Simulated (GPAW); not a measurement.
**Screening of a field by 2H-TaSSe monolayer**

Aim: the dipole that a field along the normal induces in 2H-TaSSe monolayer.

Program: GPAW 26.7.0. Level of theory: GPAW, PAW setups; layer in a repeated cell with vacuum, relaxation of atoms and in-plane cell, in the first sound run; inputs show where later runs differ. Results are calculated unless marked as measured.

## Step 1: Starting point

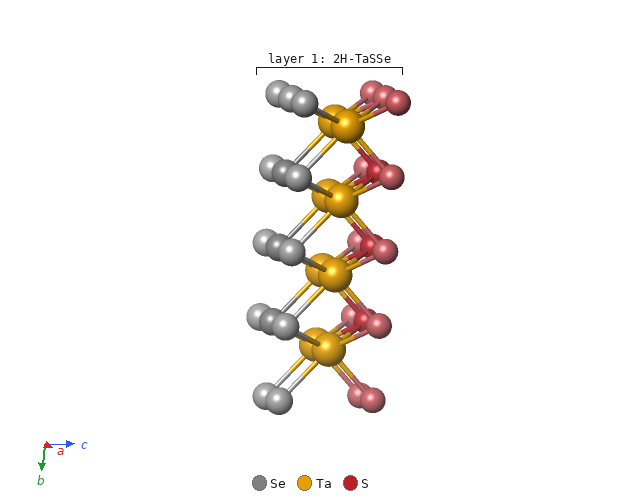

Start, viewed from the side, with the c axis across the page; selenium grey, tantalum orange, sulfur red. 1×3×1 cells are drawn. Some periodic images of atoms are drawn too.

The cell holds 3 atoms: 1 Se, 1 Ta and 1 S. Cell: a = 3.405 Å, b = 3.405 Å, c = 19.625 Å, α = 90.0°, β = 90.0°, γ = 120.0°. Vacuum lies along c.

## Step 2: Relaxing the atoms

The atoms are relaxed first, since the surface dipole, and with it the work function, follows the positions of the outer layers.

run.py reads:

```python
import json
import numpy as np
from ase import Atoms
from ase.filters import FrechetCellFilter
from ase.optimize import BFGS
from gpaw import GPAW, PW

slab = Atoms(
    ['Se', 'Ta', 'S'],
    positions=[
        [-0.00000, 1.96588, 8.00000],
        [0.00000, 0.00000, 9.92297],
        [-0.00000, 1.96588, 11.62454]],
    cell=[[3.405, 0.0, 0.0], [-1.7025, 2.94882, 0.0], [0.0, 0.0, 19.6245]],
    pbc=[True, True, True])

slab.calc = GPAW(mode=PW(600), xc='PBE', kpts={'size': (9, 9, 1), 'gamma': True},
                 occupations={'name': 'fermi-dirac', 'width': 0.05}, nbands='160%',
                 convergence={'density': 1e-05}, maxiter=200,
                 symmetry={'tolerance': 1e-3}, txt='slab.txt')
result = {}
# The in-plane cell is free; stress needs a cell that repeats along all three vectors
path = []
opt = BFGS(FrechetCellFilter(slab, mask=[1, 1, 0, 0, 0, 1]), maxstep=0.2)
opt.attach(lambda: path.append((slab.get_potential_energy(), slab.positions.tolist(), slab.get_forces().tolist())))
result['relaxed'] = bool(opt.run(fmax=0.02, steps=45))
result['path'] = path
result['cell'] = slab.cell.tolist()
print('in-plane lattice', slab.cell.cellpar().round(4)[[0, 1, 5]])
energy = slab.get_potential_energy()
fermi = slab.calc.get_fermi_level()
v = slab.calc.get_electrostatic_potential().mean((0, 1)) - fermi
n = slab.calc.get_pseudo_density().mean((0, 1))
L = slab.cell[2, 2]
z = np.arange(len(v)) * L / len(v)
low, high = slab.positions[:, 2].min(), slab.positions[:, 2].max()
below, above = np.interp([low - 5.8, high + 5.8], z, v)
slopes = [np.interp(x, z, np.gradient(v, z)) for x in (low - 5.8, high + 5.8)]
eps = np.array([[slab.calc.get_eigenvalues(k, s) for k in range(len(slab.calc.get_ibz_k_points()))]
                for s in range(slab.calc.get_number_of_spins())]) - fermi
top, bottom = eps[eps < 0].max(), eps[eps > 0].min()
dipole = slab.get_dipole_moment()[2]
print(f'energy {energy:.4f} eV, Fermi level {fermi:.4f} eV, dipole {dipole:.5f} e A')
print(f'potential 5.8 A off the faces, from the Fermi level: lower {below:.4f} eV, upper {above:.4f} eV')
print(f'slope of the potential there: lower {slopes[0]:.5f}, upper {slopes[1]:.5f} eV/A')
print(f'nearest levels on the mesh: {top:.4f} and {bottom:.4f} eV')
print('magnetic moment', round(slab.get_magnetic_moment(), 3))
result.update(energy=energy, fermi=fermi, dipole=dipole, below=below, above=above, slopes=slopes, edges=[top, bottom],
              z=z.tolist(), v=v.tolist(), n=n.tolist(), positions=slab.positions.tolist(),
              forces=slab.get_forces(apply_constraint=False).tolist(), moments=slab.get_magnetic_moments().tolist())
json.dump(result, open('result.json', 'w'))
```

Launch:

```bash
OMP_NUM_THREADS=1 OPENBLAS_NUM_THREADS=1 python run.py
```

The program printed:

```text
Step          Energy          fmax
BFGS:    0      -19.759456        2.493265
BFGS:    1      -19.936350        2.082757
BFGS:    2      -20.220577        0.873657
BFGS:    3      -20.257925        0.351303
BFGS:    4      -20.264170        0.342093
BFGS:    5      -20.279716        0.139844
BFGS:    6      -20.281321        0.070097
BFGS:    7      -20.281583        0.025596
BFGS:    8      -20.281597        0.011065
in-plane lattice [  3.4091   3.4091 120.    ]
energy -20.2709 eV, Fermi level -1.5877 eV, dipole -0.01889 e A
potential 5.8 A off the faces, from the Fermi level: lower 5.5690 eV, upper 5.6522 eV
slope of the potential there: lower -0.01735, upper -0.01735 eV/A
nearest levels on the mesh: -0.0358 and 0.0078 eV
magnetic moment 0.0
```

Run time: 2.5 min. Hardware: 1 thread of INTEL XEON PLATINUM 8581C at 2.10GHz (Emerald Rapids), shared host; peak memory 0.32 GiB.

Numbers from this step:

* dipole along the normal: -0.01889 e·Å
* levels nearest the Fermi level on the mesh: -0.03583, 0.007779 eV from the Fermi level

Electrostatic potential energy of an electron (without an applied field's), less the Fermi level, planar mean against z:

```
z (Å)  electrostatic potential energy of an electron (without an applied field's), less the Fermi level, planar mean (eV)
    0                                                                                                                5.61
    2                                                                                                                5.58
    4                                                                                                                5.54
    6                                                                                                                5.44
    8                                                                                                               -15.0
   10                                                                                                               -19.4
   12                                                                                                               -1.38
   14                                                                                                                5.70
   16                                                                                                                5.67
   18                                                                                                                5.64
```

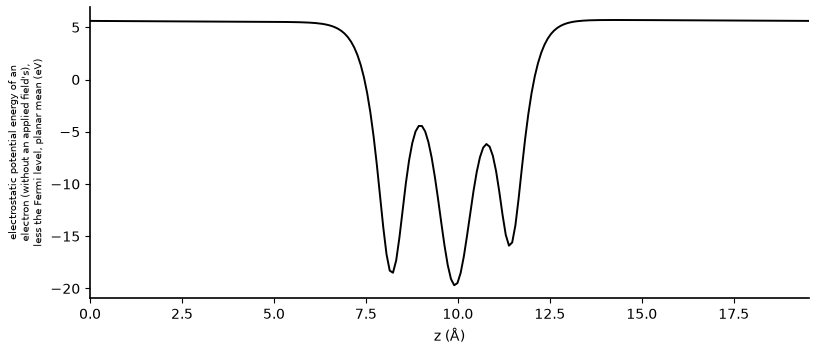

Electrostatic potential energy of an electron (without an applied field's), less the Fermi level, planar mean against z.

Pseudo valence density, planar mean against z:

```
z (Å)  pseudo valence density, planar mean (e/Å³)
    4                                      8.2e-6
    6                                     0.00347
    8                                       0.282
   10                                        1.13
   12                                       0.285
   14                                      7.1e-4
   16                                      1.4e-6
```

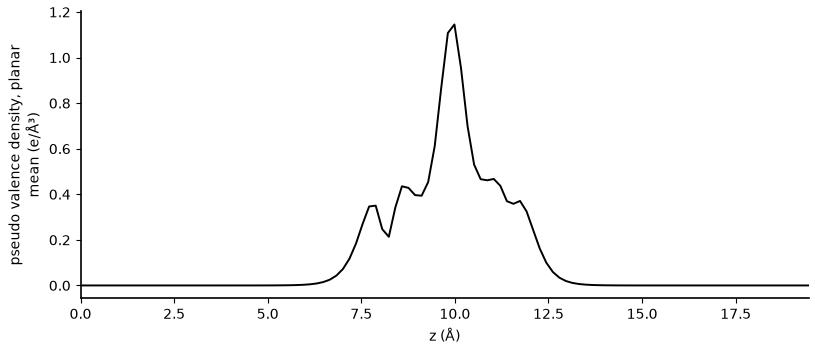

Pseudo valence density, planar mean against z.

The relaxation lowered the energy of the cell by 0.527 eV (energies extrapolated to zero smearing; the optimiser's log prints free energies). The largest force left on a free atom is 0.011 eV/Å.

## Step 3: Plane waves, PBE

The work function is the vacuum plateau of the electrostatic potential less the Fermi level; a dipole layer lets the two faces have plateaus of their own.

This step: GPAW, PAW setups; slab in vacuum (GPAW 26.7.0).

The cell differs from the one that the last finished run ended in (c 19.625 → 19.234 Å).

run.py: that of step 2 with these lines changed.

```diff
@@ -3,4 +3,2 @@
 from ase import Atoms
-from ase.filters import FrechetCellFilter
-from ase.optimize import BFGS
 from gpaw import GPAW, PW
@@ -10,21 +8,14 @@
     positions=[
-        [-0.00000, 1.96588, 8.00000],
-        [0.00000, 0.00000, 9.92297],
-        [-0.00000, 1.96588, 11.62454]],
-    cell=[[3.405, 0.0, 0.0], [-1.7025, 2.94882, 0.0], [0.0, 0.0, 19.6245]],
-    pbc=[True, True, True])
+        [-0.00000, 1.96823, 8.00000],
+        [-0.00000, 0.00000, 9.72529],
+        [-0.00000, 1.96823, 11.23414]],
+    cell=[[3.40907, 0.0, 0.0], [-1.70453, 2.95234, 0.0], [0.0, 0.0, 19.2341]],
+    pbc=[True, True, False])
 
-slab.calc = GPAW(mode=PW(600), xc='PBE', kpts={'size': (9, 9, 1), 'gamma': True},
+slab.calc = GPAW(mode=PW(400), xc='PBE', kpts={'size': (9, 9, 1), 'gamma': True},
                  occupations={'name': 'fermi-dirac', 'width': 0.05}, nbands='160%',
                  convergence={'density': 1e-05}, maxiter=200,
+                 poissonsolver={'dipolelayer': 'xy'},
                  symmetry={'tolerance': 1e-3}, txt='slab.txt')
 result = {}
-# The in-plane cell is free; stress needs a cell that repeats along all three vectors
-path = []
-opt = BFGS(FrechetCellFilter(slab, mask=[1, 1, 0, 0, 0, 1]), maxstep=0.2)
-opt.attach(lambda: path.append((slab.get_potential_energy(), slab.positions.tolist(), slab.get_forces().tolist())))
-result['relaxed'] = bool(opt.run(fmax=0.02, steps=45))
-result['path'] = path
-result['cell'] = slab.cell.tolist()
-print('in-plane lattice', slab.cell.cellpar().round(4)[[0, 1, 5]])
 energy = slab.get_potential_energy()
```

The program printed:

```text
energy -20.2415 eV, Fermi level -1.5076 eV, dipole -0.01376 e A
potential 5.8 A off the faces, from the Fermi level: lower 5.4886 eV, upper 5.7374 eV
slope of the potential there: lower -0.00000, upper 0.00003 eV/A
nearest levels on the mesh: -0.0360 and 0.0078 eV
magnetic moment 0.0
```

Elapsed: 13 s, on 1 thread; peak memory 0.18 GiB.

Numbers from this step:

* dipole along the normal: -0.01376 e·Å
* levels nearest the Fermi level on the mesh: -0.03602, 0.007770 eV from the Fermi level
* upper work function: 5.737 eV
* lower work function: 5.489 eV

Table of electrostatic potential energy of an electron (without an applied field's), less the Fermi level, planar mean by z:

```
z (Å)  electrostatic potential energy of an electron (without an applied field's), less the Fermi level, planar mean (eV)
    0                                                                                                                5.61
    2                                                                                                                5.49
    4                                                                                                                5.49
    6                                                                                                                5.37
    8                                                                                                               -18.5
   10                                                                                                               -16.1
   12                                                                                                                1.75
   14                                                                                                                5.73
   16                                                                                                                5.74
   18                                                                                                                5.74
```

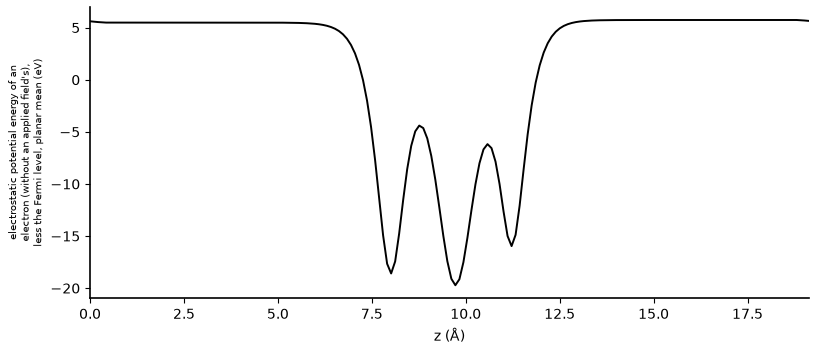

Electrostatic potential energy of an electron (without an applied field's), less the Fermi level, planar mean against z.

Table of pseudo valence density, planar mean by z:

```
z (Å)  pseudo valence density, planar mean (e/Å³)
    4                                      1.5e-5
    5                                      3.2e-4
    6                                     0.00628
    7                                       0.124
    8                                       0.240
    9                                       0.420
   10                                       0.896
   11                                       0.434
   12                                       0.195
   13                                     0.00956
   14                                      3.9e-4
   15                                      1.6e-5
```

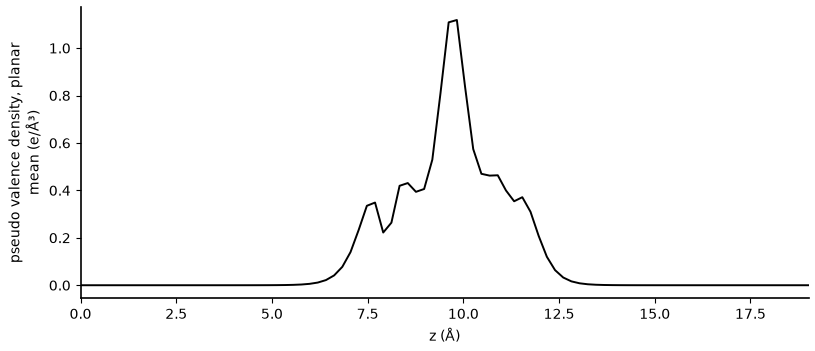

Pseudo valence density, planar mean, plotted against z.

The potential is flat to 2.6e-5 eV/Å where it is read, so the vacuum is wide enough.

## Step 4: In a field

A uniform field along the normal polarises the slab; the atoms stay fixed, so this is the electronic response alone.

run.py: that of step 3 with these lines changed.

```diff
@@ -4,2 +4,3 @@
 from gpaw import GPAW, PW
+from gpaw.external import ConstantElectricField
 
@@ -18,2 +19,3 @@
                  poissonsolver={'dipolelayer': 'xy'},
+                 external=ConstantElectricField(-0.2, [0, 0, 1]),
                  symmetry={'tolerance': 1e-3}, txt='slab.txt')
```

The program printed:

```text
energy -20.2502 eV, Fermi level -1.5018 eV, dipole -0.07290 e A
potential 5.8 A off the faces, from the Fermi level: lower 4.9483 eV, upper 6.2590 eV
slope of the potential there: lower 0.00000, upper 0.00003 eV/A
nearest levels on the mesh: -0.0347 and 0.0084 eV
magnetic moment 0.0
```

Elapsed: 36 s, on 1 thread; peak memory 0.26 GiB.

This step gave:

| Property | Result |
| --- | --- |
| dipole along the normal | -0.07290 e·Å |
| levels nearest the Fermi level on the mesh | -0.03471, 0.008364 eV from the Fermi level |
| potential below the slab, the applied field's own ramp left out | 4.948 eV from the Fermi level |
| potential above the slab, the applied field's own ramp left out | 6.259 eV from the Fermi level |

Table of electrostatic potential energy of an electron (without an applied field's), less the Fermi level, planar mean by z:

```
z (Å)  electrostatic potential energy of an electron (without an applied field's), less the Fermi level, planar mean (eV)
    0                                                                                                                5.60
    1                                                                                                                4.95
    2                                                                                                                4.95
    3                                                                                                                4.95
    4                                                                                                                4.95
    5                                                                                                                4.94
    6                                                                                                                4.84
    7                                                                                                                2.46
    8                                                                                                               -18.8
    9                                                                                                               -6.12
   10                                                                                                               -16.1
   11                                                                                                               -12.2
   12                                                                                                                2.19
   13                                                                                                                6.08
   14                                                                                                                6.25
   15                                                                                                                6.26
   16                                                                                                                6.26
   17                                                                                                                6.26
   18                                                                                                                6.26
   19                                                                                                                6.03
```

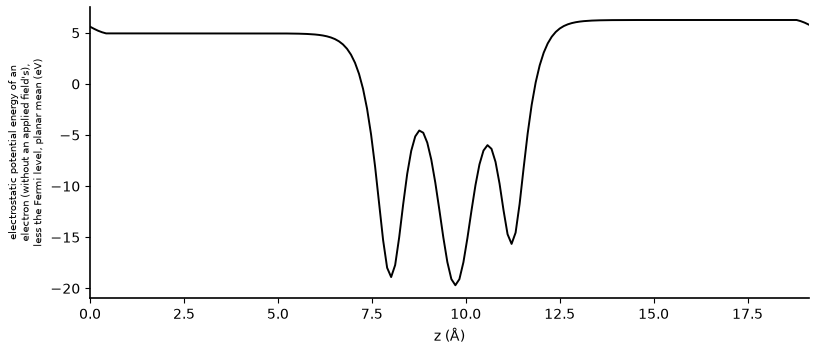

Electrostatic potential energy of an electron (without an applied field's), less the Fermi level, planar mean against z.

The dipole is now -0.0729 e Å, against -0.014 in the run without a field.

## Step 5: Field on

run.py: that of step 4 with these lines changed.

```diff
@@ -19,3 +19,3 @@
                  poissonsolver={'dipolelayer': 'xy'},
-                 external=ConstantElectricField(-0.2, [0, 0, 1]),
+                 external=ConstantElectricField(-0.1, [0, 0, 1]),
                  symmetry={'tolerance': 1e-3}, txt='slab.txt')
```

The program printed:

```text
energy -20.2444 eV, Fermi level -1.5043 eV, dipole -0.04337 e A
potential 5.8 A off the faces, from the Fermi level: lower 5.2179 eV, upper 5.9976 eV
slope of the potential there: lower 0.00000, upper 0.00003 eV/A
nearest levels on the mesh: -0.0353 and 0.0081 eV
magnetic moment 0.0
```

The job ended after 37 s (1 thread; peak memory 0.25 GiB).

Numbers from this step:

```
dipole along the normal                                         : -0.04337 e·Å
levels nearest the Fermi level on the mesh                      : -0.03535, 0.008063 eV from the Fermi level
potential below the slab, the applied field's own ramp left out : 5.218 eV from the Fermi level
potential above the slab, the applied field's own ramp left out : 5.998 eV from the Fermi level
```

The electrostatic potential energy of an electron (without an applied field's), less the Fermi level, planar mean by z:

```
z (Å)  electrostatic potential energy of an electron (without an applied field's), less the Fermi level, planar mean (eV)
    0                                                                                                                5.61
    2                                                                                                                5.22
    4                                                                                                                5.22
    6                                                                                                                5.10
    8                                                                                                               -18.6
   10                                                                                                               -16.1
   12                                                                                                                1.97
   14                                                                                                                5.99
   16                                                                                                                6.00
   18                                                                                                                6.00
```

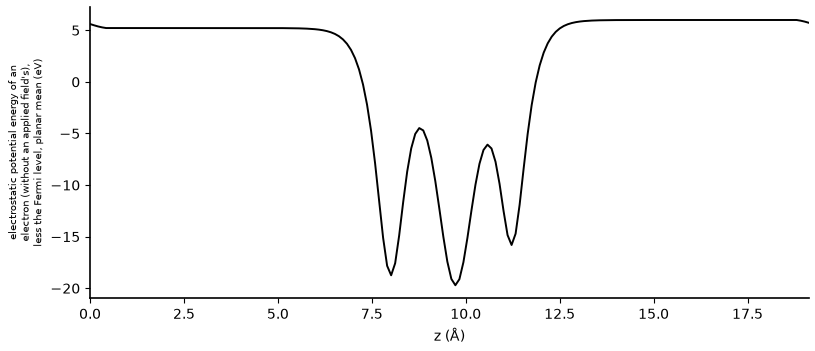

Electrostatic potential energy of an electron (without an applied field's), less the Fermi level, planar mean, plotted against z.

The dipole is now -0.0434 e Å, against -0.014 in the run without a field.

(Continued in part 2 of 2.)

[Logs are printed without paths, hosts, clocks, repeated set-up lines and the standing remarks that a program may print on its own settings, such as how far it seeks lower states.]

[Hosts, paths, dates, database ids (printed as entryN), source tags and the programs' standing remarks are cut or masked in the printed files.]
